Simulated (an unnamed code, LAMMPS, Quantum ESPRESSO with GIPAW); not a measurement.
# Melt-quench, DFT and GIPAW on a model yttrium aluminosilicate glass, part 3 of 3

LAMMPS, the unnamed code and Quantum ESPRESSO with GIPAW; PBE.

So far. Step 3 (Electric field gradients): The largest coupling is 11.9 MHz, on Al13 (Al[4]).

## 5. Magnetic response

Level of this step: DFT, PBE, plane-wave PAW (pslibrary 1.0.0 recipes), scalar-relativistic, GIPAW shieldings (Quantum ESPRESSO with GIPAW).

A weak, long-wave magnetic field induces currents, and the field that they make at each nucleus is its shielding.

The input, nmr.in:

```
&inputgipaw
  job = 'nmr'
  prefix = 'x'
  tmp_dir = './tmp/'
  restart_mode = 'from_scratch'
  verbosity = 'low'
  q_gipaw = 0.01
  spline_ps = .true.
  conv_threshold = 1.0d-12
  use_nmr_macroscopic_shape = .false.
  pawproj(1) = .true.
  pawproj(2) = .true.
  pawproj(3) = .true.
  pawproj(4) = .true.
/
```

Run with:

```console
$ mpirun -np 4 gipaw.x -in nmr.in > nmr.out
```

What it wrote:

```text
[banner, memory and clock lines left out]
[a note of our patched build left out]

     Parallelizing q-star over 1 images

     IMPORTANT: XC functional enforced from input :
     Exchange-correlation= PBE
                           (   1   4   3   4   0   0   0)
     Any further DFT definition will be discarded
     Please, verify this is what you really want

     Check: negative core charge=   -0.000003
[...]
projs nearly linearly dependent: l=0  n1,n2= 1, 2  s=  0.99281436
[...]
alpha_pv=     80.9818 eV

     spline_ps is .false., expect some extrapolation errors

     q-space interpolation up to    60.00 Rydberg

     GIPAW job: nmr
     NMR macroscopic correction: no
[...]
Computing the magnetic susceptibility     isolve=0    ethr=  0.1000E-11
     Starting from scratch
     k-point #    1 of     1      pool #  1

     End of magnetic susceptibility calculation

     f-sum rule (1st term):
          -234.9121          0.1234          0.1687
             0.1209       -234.8903          0.1612
             0.1728          0.1606       -234.8725

     f-sum rule (2nd term):
            -4.5368         -0.0159          0.0021
            -0.0159         -4.5508         -0.0055
             0.0018         -0.0059         -4.5213

     f-sum rule (should be  -239.4633):
          -239.4490          0.1074          0.1709
             0.1050       -239.4412          0.1557
             0.1747          0.1547       -239.3938

[... susceptibilities left out ...]
     Contributions to the NMR chemical shifts: -------------------------------

     Macroscopic shape contribution in ppm:                    0.00
             0.0000          0.0000          0.0000
             0.0000          0.0000          0.0000
             0.0000          0.0000          0.0000

     Core contribution in ppm:

     Atom  1  Si  pos: (  0.076007  0.530707  0.085700)  core sigma:         837.79
     Atom  2  Si  pos: (  0.054059  0.548129  0.723627)  core sigma:         837.79
     Atom  3  Si  pos: (  0.830105 -0.000895  0.156714)  core sigma:         837.79
     Atom  4  Si  pos: (  0.509379  0.812797  0.708574)  core sigma:         837.79
     Atom  5  Si  pos: (  0.912905  0.073493  0.775378)  core sigma:         837.79
     Atom  6  Si  pos: (  1.053205  0.809121  0.554128)  core sigma:         837.79
     Atom  7  Si  pos: (  0.788870  0.350168  0.256617)  core sigma:         837.79
     Atom  8  Y   pos: (  0.198198  0.914164  0.923873)  core sigma:        3554.39
     Atom  9  Y   pos: (  0.717347  0.587436  0.533846)  core sigma:        3554.39
     Atom 10  Y   pos: (  0.708929  0.637554  1.026528)  core sigma:        3554.39
     Atom 11  Y   pos: (  0.555977  0.170996  0.945534)  core sigma:        3554.39
     Atom 12  Al  pos: (  0.102709  0.364966  0.399575)  core sigma:         766.76
     Atom 13  Al  pos: (  0.200345  0.034296  0.279778)  core sigma:         766.76
     Atom 14  Al  pos: (  0.273104  0.149591  0.634570)  core sigma:         766.76
     Atom 15  Al  pos: (  0.393985  0.463588  0.814003)  core sigma:         766.76
     Atom 16  O   pos: (  0.954026  0.662022  0.478794)  core sigma:         271.07
     Atom 17  O   pos: (  0.490842  0.444061 -0.015375)  core sigma:         271.07
     Atom 18  O   pos: (  0.936159  0.957687  0.609286)  core sigma:         271.07
     Atom 19  O   pos: (  0.647076  0.476494  0.296203)  core sigma:         271.07
     Atom 20  O   pos: (  0.367804  0.952877  0.703263)  core sigma:         271.07
[...]
Atom 41  O   pos: (  0.571013  0.828049  0.894484)  core sigma:         271.07

     Bare contribution in ppm:

     Atom  1  Si  pos: (  0.076007  0.530707  0.085700)  bare sigma:         -26.33
[...]
Atom  2  Si  pos: (  0.054059  0.548129  0.723627)  bare sigma:         -26.41
[...]
Atom 17  O   pos: (  0.490842  0.444061 -0.015375)  Total sigma:          -9.20
[...]
O      17    anisotropy:    239.89    eta:    0.4853
[...]
Atom 18  O   pos: (  0.936159  0.957687  0.609286)  Total sigma:         172.48
[...]
O      18    anisotropy:     38.67    eta:    0.5414
[...]
Atom 19  O   pos: (  0.647076  0.476494  0.296203)  Total sigma:          67.89
[...]
O      19    anisotropy:    129.30    eta:    0.9153
[...]
Atom 20  O   pos: (  0.367804  0.952877  0.703263)  Total sigma:         129.67
[...]
O      20    anisotropy:     30.81    eta:    0.8039
[...]
Atom 21  O   pos: (  0.177344  0.440165  0.219475)  Total sigma:         209.65
[...]
O      21    anisotropy:     56.98    eta:    0.5977
[...]
Atom 22  O   pos: (  0.453723  0.619801  0.688886)  Total sigma:         159.59
[...]
O      22    anisotropy:    -36.35    eta:    0.9740
[...]
Atom 23  O   pos: (  0.760473  0.185631  0.784891)  Total sigma:          79.13
[...]
O      23    anisotropy:    189.78    eta:    0.0707
[...]
Atom 24  O   pos: (  0.409638  0.271260  0.735617)  Total sigma:         148.00
[...]
O      24    anisotropy:     75.09    eta:    0.6453
[...]
Atom 25  O   pos: (  0.202988  0.860415  0.405672)  Total sigma:         194.22
[...]
O      25    anisotropy:     45.11    eta:    0.5346
[...]
Atom 26  O   pos: (  0.731214  0.840057  0.205826)  Total sigma:          78.74
[...]
O      26    anisotropy:    137.90    eta:    0.0695
[...]
Atom 27  O   pos: (  0.637443  0.823567  0.567589)  Total sigma:         -16.97
[...]
O      27    anisotropy:    272.99    eta:    0.4905
[...]
Atom 28  O   pos: (  0.891583  0.456370  0.120127)  Total sigma:         159.08
[...]
O      28    anisotropy:     30.91    eta:    0.4674
[...]
Atom 29  O   pos: (  0.100275  0.132165  0.760241)  Total sigma:         129.76
[...]
O      29    anisotropy:    -69.34    eta:    0.3633
[...]
Atom 30  O   pos: (  0.009686  0.038996  0.177953)  Total sigma:         170.05
[...]
O      30    anisotropy:     35.05    eta:    0.5550
[...]
Atom 31  O   pos: (  0.907628 -0.038848  0.945131)  Total sigma:         146.81
[...]
O      31    anisotropy:     35.48    eta:    0.7613
[...]
Atom 32  O   pos: (  0.179986  0.485701  0.880176)  Total sigma:         163.45
[...]
O      32    anisotropy:    -37.65    eta:    0.9513
[...]
Atom 33  O   pos: (  0.078844  0.719863  0.078481)  Total sigma:          59.46
[...]
O      33    anisotropy:    166.85    eta:    0.2810
[...]
Atom 34  O   pos: (  0.862406  0.561203  0.798713)  Total sigma:         109.70
[...]
O      34    anisotropy:     70.79    eta:    0.2538
[...]
Atom 35  O   pos: (  0.895375  0.324938  0.415814)  Total sigma:         190.54
[...]
O      35    anisotropy:     29.86    eta:    0.3587
[...]
Atom 36  O   pos: (  0.727582  0.177995  0.170408)  Total sigma:         170.06
[...]
O      36    anisotropy:    -53.48    eta:    0.7520
[...]
Atom 37  O   pos: (  0.322796  1.043356  0.101413)  Total sigma:           3.95
[...]
O      37    anisotropy:    160.03    eta:    0.7494
[...]
Atom 38  O   pos: (  0.132085  0.428826  0.594815)  Total sigma:         179.97
[...]
O      38    anisotropy:     49.42    eta:    0.9527
[...]
Atom 39  O   pos: (  0.120176  0.733503  0.693454)  Total sigma:         150.10
[...]
O      39    anisotropy:    -36.87    eta:    0.9691
[...]
Atom 40  O   pos: (  0.224942  0.186913  0.428542)  Total sigma:         223.97
[...]
O      40    anisotropy:    -39.45    eta:    0.6207
[...]
Atom 41  O   pos: (  0.571013  0.828049  0.894484)  Total sigma:          54.26
[...]
O      41    anisotropy:    179.84    eta:    0.5100
[...]
```

This build of gipaw.x prints that it isn't audited and that its numbers are no references by themselves.

The f-sum rule, a check on cutoff and mesh, is missed by at most 0.070 electrons on its diagonal, or 0.002 an atom. Its off-diagonal terms don't vanish on a single k-point.

## 6. NMR parameters atom by atom

A spectrum shows classes of sites and no single atoms, so each atom is labelled by its neighbours.

To turn shieldings into shifts, lines fitted to measured solids are used. 29Si: δ = (307.6 − σ) / 1.246, zero at TMS, fitted to 11 measured sites in Al2Si2O5(OH)4, Al2SiO5, BaSiO3, Li2Si2O5, LiAlSi2O6, Mg3Si4O10(OH)2, Na2Si2O5, SiO2 and SrLi2SiO4 and others, with a scatter of 1.4 ppm (standard error over the points kept); 27Al: δ = (560.1 − σ) / 0.902, zero at aqueous Al3+, fitted to 7 measured sites in Al2O3, Al2PO4(OH)3, Al2SiO5, AlOOH, AlPO4 and Na2Al2B2O7, with a scatter of 4.0 ppm (standard error over the points kept). Those crystals were relaxed in atoms and cell by the unnamed code on the PAW set used for this model (soft_1). The σ that goes into the lines is σ_iso plus the shape term of a spherical sample, 6.9 ppm here. The silicon line rests on four-coordinate oxides alone.

The shieldings hold no macroscopic shape term. Neighbours count within bond cut-offs, each next neighbour once, also across a shared edge; Qn counts bridges to any network cation, and angles are those at anions between two network cations; modifiers count anions within a fixed reach (Li 2.6, Na and Ca 3.0, Sr 3.2, Ba 3.4, K 3.45 Å to O), and bonds to H stay out of an anion's mean; (×n) marks like atoms. Qn is a tetrahedron with n bridging anions; a number in brackets is a coordination number. C_Q is for 27Al and 17O.

```
atom       surroundings                                   further  mean bond (Å)  bridge angle (°)  σ_iso (ppm)  span (ppm)  δ_iso (ppm)  C_Q (MHz)   η_Q
 Si1                 Q3  next 2 Al, 2 Si (an anion bridges three)          1.645               128        413.4       139.8        -90.5          -     -
 Si2                 Q3  next 2 Al, 2 Si (an anion bridges three)          1.665               125        405.4       132.9        -84.1          -     -
 Si3                 Q3                           next 1 Al, 2 Si          1.664               142        417.5       166.5        -93.8          -     -
 Si4                 Q2                                 next 2 Al          1.649               146        404.7        96.2        -83.5          -     -
 Si5                 Q3                           next 1 Al, 2 Si          1.648               135        414.8       140.7        -91.6          -     -
 Si6                 Q3                           next 1 Al, 2 Si          1.646               123        406.7       104.5        -85.1          -     -
 Si7                 Q3                           next 1 Al, 2 Si          1.654               129        404.7        72.9        -83.5          -     -
  Y8               Y[7]                                         -          2.356                 -       2366.6       374.1            -          -     -
  Y9               Y[6]                                         -          2.408                 -       2418.9       443.1            -          -     -
 Y10               Y[6]                                         -          2.367                 -       2450.2       313.3            -          -     -
 Y11               Y[6]                                         -          2.396                 -       2438.8       509.8            -          -     -
Al12              Al[4]  next 2 Al, 3 Si (an anion bridges three)          1.773               131        496.6        53.4         62.6     -10.78  0.75
Al13              Al[4]  next 2 Al, 2 Si (an anion bridges three)          1.781               144        493.6        75.5         65.9     -11.86  0.68
Al14              Al[4]  next 3 Al, 2 Si (an anion bridges three)          1.794               140        503.1        73.4         55.4       9.68  0.81
Al15              Al[4]  next 1 Al, 3 Si (an anion bridges three)          1.784               135        490.1        39.0         69.8       8.91  0.79
 O16  non-bridging Si-O                                  near 1 Y          1.613                 -         42.3           -            -      -3.12  0.03
 O17  non-bridging Al-O                                  near 2 Y          1.759                 -         -9.2           -            -       1.89  0.63
 O18   bridging Si-O-Si                                         -          1.643               134        172.5           -            -      -5.99  0.33
 O19  non-bridging Si-O                                  near 2 Y          1.624                 -         67.9           -            -      -3.01  0.66
 O20   bridging Al-O-Si                                  near 1 Y          1.752               154        129.7           -            -      -4.44  0.45
 O21   bridging Al-O-Si                                         -          1.672               126        209.7           -            -      -4.10  0.41
 O22   bridging Al-O-Si                                  near 1 Y          1.719               137        159.6           -            -      -3.69  0.79
 O23  non-bridging Si-O                                  near 1 Y          1.586                 -         79.1           -            -      -3.24  0.37
 O24   bridging Al-O-Al                                  near 1 Y          1.746               132        148.0           -            -      -1.86  0.74
 O25   bridging Al-O-Si                                         -          1.678               126        194.2           -            -      -4.43  0.44
 O26  non-bridging Si-O                                  near 1 Y          1.589                 -         78.7           -            -      -4.00  0.25
 O27  non-bridging Si-O                                  near 1 Y          1.597                 -        -17.0           -            -      -2.74  0.56
 O28   bridging Si-O-Si                                  near 1 Y          1.680               131        159.1           -            -      -5.23  0.56
 O29   bridging Al-O-Si                                  near 1 Y          1.730               135        129.8           -            -      -3.86  0.40
 O30   bridging Al-O-Si                                  near 1 Y          1.720               163        170.0           -            -      -4.81  0.37
 O31   bridging Si-O-Si                                  near 1 Y          1.705               136        146.8           -            -      -5.11  0.41
 O32    O on 3 (AlSiSi)                                         -          1.789                 -        163.5           -            -       5.89  0.30
 O33  non-bridging Si-O                                  near 1 Y          1.585                 -         59.5           -            -      -3.18  0.64
 O34  non-bridging Si-O                                  near 2 Y          1.623                 -        109.7           -            -      -4.11  0.93
 O35   bridging Al-O-Si                                  near 1 Y          1.700               127        190.5           -            -      -3.84  0.52
 O36   bridging Si-O-Si                                  near 1 Y          1.710               128        170.1           -            -      -5.56  0.70
 O37  non-bridging Al-O                                  near 2 Y          1.770                 -          3.9           -            -      -2.37  0.54
 O38   bridging Al-O-Si                                         -          1.672               140        180.0           -            -      -4.30  0.27
 O39   bridging Si-O-Si                                  near 1 Y          1.690               110        150.1           -            -       4.95  0.67
 O40    O on 3 (AlAlAl)                                         -          1.806                 -        224.0           -            -       3.33  0.68
 O41  non-bridging Si-O                                  near 2 Y          1.644                 -         54.3           -            -      -2.24  0.26
```

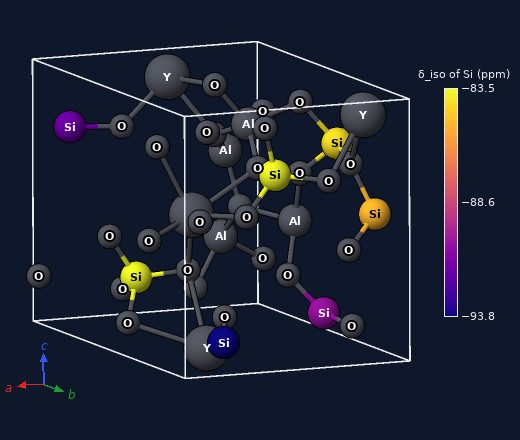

The Si atoms coloured by δ_iso. Bonds to atoms that aren't drawn are left out. Some periodic images of atoms are drawn too.

Gathered by surroundings (P_Q = |C_Q| (1 + η²/3)^½):

```
nucleus       surroundings  atoms  scale  mean (ppm)       range (ppm)  mean P_Q (MHz)
   29Si                 Q2      1  δ_iso       -83.5                 -               -
   29Si                 Q3      6  δ_iso       -88.1    -93.8 to -83.5               -
   27Al              Al[4]      4  δ_iso        63.4      55.4 to 69.8           11.24
    17O  non-bridging Al-O      2  σ_iso        -2.6       -9.2 to 3.9            2.24
    17O  non-bridging Si-O      8  σ_iso        59.3    -17.0 to 109.7            3.37
    17O   bridging Al-O-Al      1  σ_iso       148.0                 -            2.03
    17O   bridging Si-O-Si      5  σ_iso       159.7    146.8 to 172.5            5.63
    17O    O on 3 (AlSiSi)      1  σ_iso       163.5                 -            5.98
    17O   bridging Al-O-Si      8  σ_iso       170.4    129.7 to 209.7            4.34
    17O    O on 3 (AlAlAl)      1  σ_iso       224.0                 -            3.57
    89Y               Y[7]      1  σ_iso      2366.6                 -               -
    89Y               Y[6]      3  σ_iso      2436.0  2418.9 to 2450.2               -
```

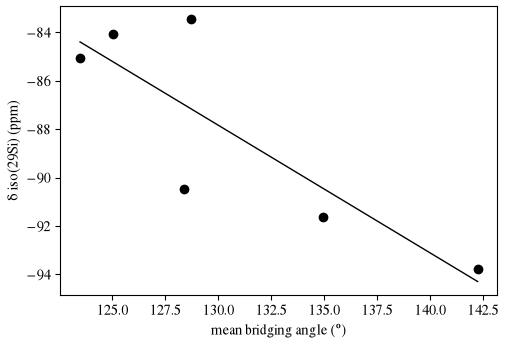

δ_iso of the Q3 sites against their mean bridging angle, with a straight-line fit.

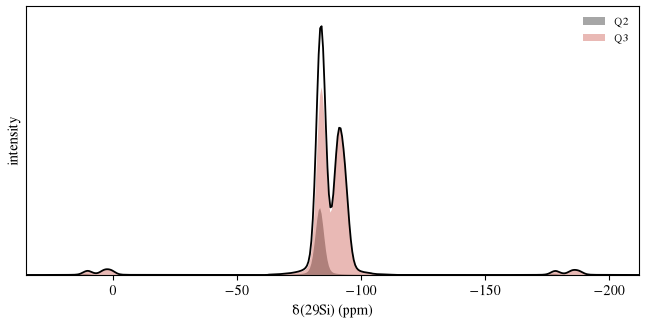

Simulated spectrum: 29Si MAS at 15 kHz, 18.8 T (159.2 MHz), lines broadened by 4 ppm; rigid lattice, with dipolar and J couplings left out. Well-separated maxima, weaker and overlapping ones left out (ppm: height): -84.2: 1.00, -91.3: 0.59. Spinning sidebands lie 94 ppm apart.

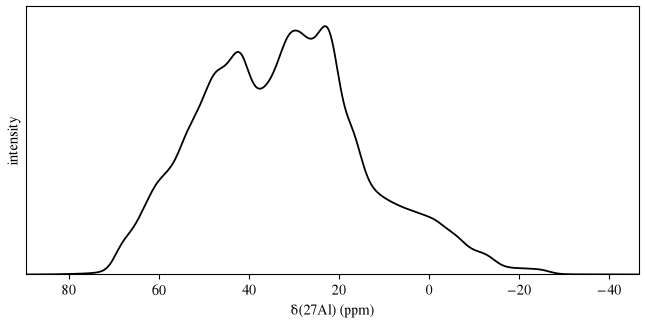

Simulated spectrum: 27Al fast MAS, 14.1 T (156.6 MHz), central transition to second order, lines broadened by 4 ppm; rigid lattice, with dipolar and J couplings and satellite transitions left out. Well-separated maxima, weaker and overlapping ones left out (ppm: height): 42.3: 0.90, 23.1: 1.00.

## 7. Summary of results

* non-bridging anions per network cation: 0.91
* 29Si in Q2: 1 atom, mean δ_iso -83.5 ppm
* 29Si in Q3: 6 atoms, mean δ_iso -88.1 ppm
* 27Al, Al with 4 neighbours: 4 atoms, mean δ_iso 63.4 ppm, mean P_Q 11.24 MHz
* 17O, non-bridging Al-O: 2 atoms, mean σ_iso -2.6 ppm, mean P_Q 2.24 MHz
* 17O, non-bridging Si-O: 8 atoms, mean σ_iso 59.3 ppm, mean P_Q 3.37 MHz
* 17O, bridging Al-O-Al: 1 atom, mean σ_iso 148.0 ppm, mean P_Q 2.03 MHz
* 17O, bridging Si-O-Si: 5 atoms, mean σ_iso 159.7 ppm, mean P_Q 5.63 MHz
* 17O, O on 3 (AlSiSi): 1 atom, mean σ_iso 163.5 ppm, mean P_Q 5.98 MHz
* 17O, bridging Al-O-Si: 8 atoms, mean σ_iso 170.4 ppm, mean P_Q 4.34 MHz
* 17O, O on 3 (AlAlAl): 1 atom, mean σ_iso 224.0 ppm, mean P_Q 3.57 MHz
* 89Y, Y with 7 neighbours: 1 atom, mean σ_iso 2366.6 ppm
* 89Y, Y with 6 neighbours: 3 atoms, mean σ_iso 2436.0 ppm

In words: The 41 atoms fall into 12 classes of surroundings; 29Si covers δ_iso -93.8 to -83.5 ppm over Q2 and Q3. The mean 29Si shift falls with the number of bridging anions, by 5 ppm per bridge from Q2 to Q3, the order on which Qn assignments rest, though the sites also differ in their next neighbours, which move the shift too. Non-bridging oxygens have smaller couplings than bridging ones (mean P_Q 3.1 against 4.6 MHz), as their bonds to the modifiers are more ionic. Al-O-Si bridges have a mean P_Q of 4.3 MHz and Si-O-Si bridges 5.6 MHz, the drop that parts them in ¹⁷O MQMAS. Over the 6 sites of class Q3, δ_iso falls with the mean bridging angle, by 0.53 ppm for each degree (correlation -0.84; few points, so a rough guide). The cell grew by 5.8 % in volume. A cell this small, quenched at 100 K/ps, samples local units but gives no reliable shares of them. Strain and the lack of motion tend to raise the couplings of tetrahedral and modifier sites above measured ones. The swapped cations sit on sites inherited from the quenched model, so the network has not adjusted to them beyond a local relaxation. Non-bridging oxygen on aluminium is rare in real glasses unless modifiers are in large excess, and a fast quench makes more of it. In tests on four oxide crystals this set-up gave field gradients 4 to 9 % above those of a second PAW code at oxygen, and 6 % below at Al in corundum. Semilocal functionals place the empty d states of Y too low, which deshields neighbouring O and F too much. The response used a single k-point, (¼, ¼, ¼). In tests on three oxide cells of about 25 atoms that left errors of 1 to 3.5 ppm on Si and Al, under 1 ppm on B, Li and H and 5 to 12 ppm on O (r.m.s., against a shifted 2×2×2 mesh); other nuclei were not tested. Spans missed by up to 10 ppm on Si and Al and by tens of ppm on O, so none are given for anions.

[Banner, clock, file and message-heading lines were taken out of the pw.x and gipaw.x logs.]

[Logs are printed without paths, hosts, clocks, repeated set-up lines and the standing remarks that a program may print on its own settings, such as how far it seeks lower states.]

[Hosts, paths, dates, database ids (printed as entryN), source tags and the programs' standing remarks are cut or masked in the printed files.]

[Where a shifted k mesh is named, it is that of the shielding runs; field gradients and relaxations by the unnamed code can have run on the unshifted mesh.]

[This study's Quantum ESPRESSO runs used a patched development version (8.0dev).]
